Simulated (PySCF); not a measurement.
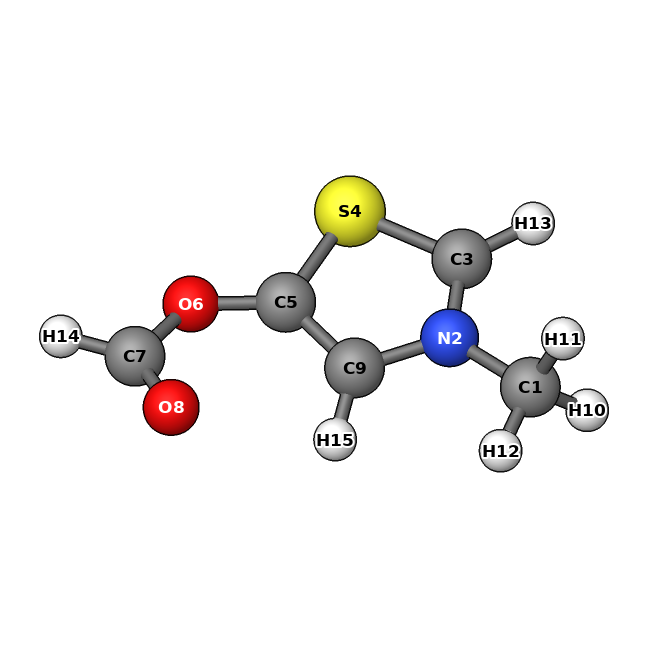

State: charge +1, singlet. Geometry: a frame of a GFN2-xTB molecular-dynamics simulation, not a minimum. Properties computed with GIAO PBE0/pcSseg-1 NMR shielding, non-relativistic, gas phase (PySCF 2.14.0). Principal shieldings σ11 ≤ σ22 ≤ σ33, span Ω = σ33 − σ11, skew κ = 3(σiso − σ22)/Ω.

Give the shielding tensors of the S atoms.

```
atom   σ11    σ22    σ33   σiso      Ω      κ
  S4  10.7  169.6  320.8  167.0  310.2  −0.02
```

Shieldings and span in ppm.

The PBE0/pcSseg-1 NMR shielding run behind this (15 atoms in its input) took 21 s of wall time on one thread (processor not recorded).
